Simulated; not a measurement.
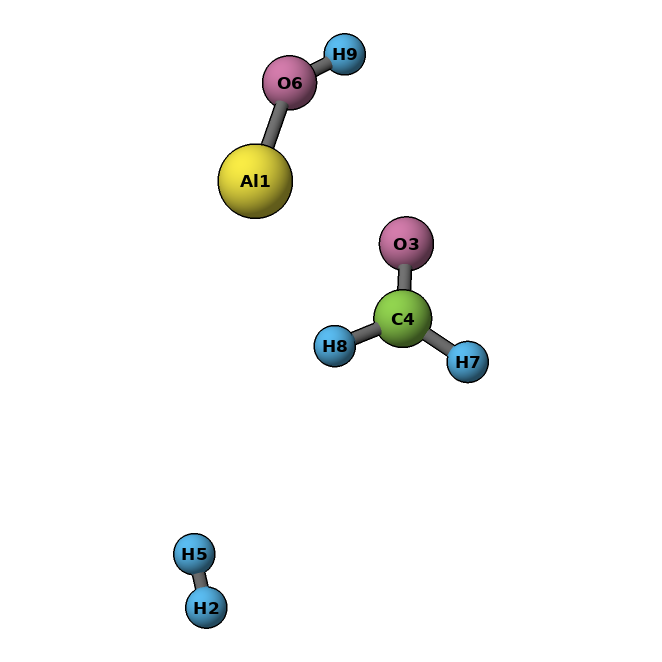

The questions are on Mulliken charges. Geometry: start. Properties computed with RKS PBE0-D4/def2-SVP.

Give the Mulliken charges atom by atom.

```tsv
atom	value (e)
Al1	0.21
H2	0.00
O3	−0.25
C4	0.19
H5	0.00
O6	−0.49
H7	0.08
H8	0.09
H9	0.17
```

Mulliken values depend strongly on the basis set and can even reverse the polarity of a bond.

Time and hardware: the PBE0-D4/def2-SVP run behind this (9 atoms in its input) took 30 s of wall time on 4 threads of Arm Neoverse V1. The host was shared with other jobs. The program was a development build.
